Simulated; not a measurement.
**Single-point calculation, with input and output: SiNH₃**

- system: SiNH₃
- method: RPA (PBE)/def2-TZVP, RKS

The geometry was optimised with B3LYP/def2-SVP.

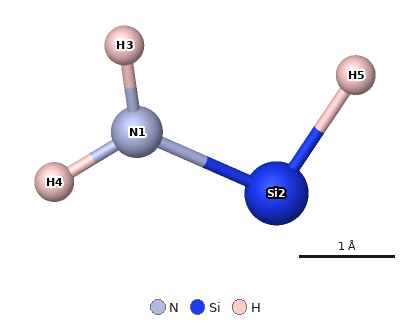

Figure 1. The input geometry (ball-and-stick view, seen at a tilt; atoms are numbered from 1 in the order of the input).

Input:
```yaml
crystal:
  periodic: [false, false, false]
  atoms:
    - symbol: N
      position_ang: [-0.975864, 0.786257, -0.678416]
    - symbol: Si
      position_ang: [0.678120, 1.022394, -0.250705]
    - symbol: H
      position_ang: [-1.748278, 0.585866, -0.047349]
    - symbol: H
      position_ang: [-1.289514, 0.837499, -1.644774]
    - symbol: H
      position_ang: [0.438137, 0.817984, 1.255944]
basis:
  gaussian:
    orbitals: def2-TZVP
hamiltonian:
  xc: {name: PBE}
correlation:
  method: rpa
  frozen_orbitals: {H: 0, "N": 1, Si: 5}
```

Command:
```bash
dft run run.yaml --threads 1 --pin off --max-ram 3480MiB --events-out events.jsonl --progress --plain --runs-dir runs
```

Log:
```
Functional definition: PBE
  name "PBE"
  parameter kappa = 0.804
  parameter beta = 0.06672455060314922
  exchange = pbe_x(kappa = kappa, mu = beta*pi^2/3)
  correlation = pbe_c(beta = beta)
566 factors; integrals over basis functions are off by at most 1.4e-3 eV
mean field evaluation 1: about -9401.1020 eV, gradient 7.1e1 eV
mean field evaluation 2: about -9401.0920 eV, gradient 7.1e1 eV
mean field evaluation 4: about -9408.6072 eV, gradient 2.5e1 eV
mean field evaluation 8: about -9410.8575 eV, gradient 4.8e-1 eV
mean field evaluation 16: about -9410.8555 eV, gradient 1.2e-4 eV
mean field evaluation 32: about -9387.2897 eV, gradient 2.2e1 eV
mean field -9410.85554416 eV, -345.8425623408 hartree, gradient 3.5e-6 eV, S^2 0.000000; 2 other end points of the search recorded, 0 dependent functions left out
6 core orbitals not correlated: weight in the atoms' cores, before any rotation towards them, 1.000 or more for the frozen orbitals, at most 0.000 for the correlated occupied ones
reference -9391.13848070 eV, -345.1179736233 hartree; 6, 6 occupied and 74, 74 virtual orbitals, 566 factors
Total energy: -9405.92640160 eV, -345.6614196930 hartree
```

Summary:

- outcome: converged
- total energy: −345.661420 hartree
- SCF energy: −345.842563 hartree
- correlation energy: −0.543446 hartree
- basis functions: 86
- SCF solution under orbital rotations: stable
- hardware: 1 thread of Arm Neoverse V1, 24 GiB of memory available, shared host
- wall time: 2.6 s
- peak memory: 0.12 GiB
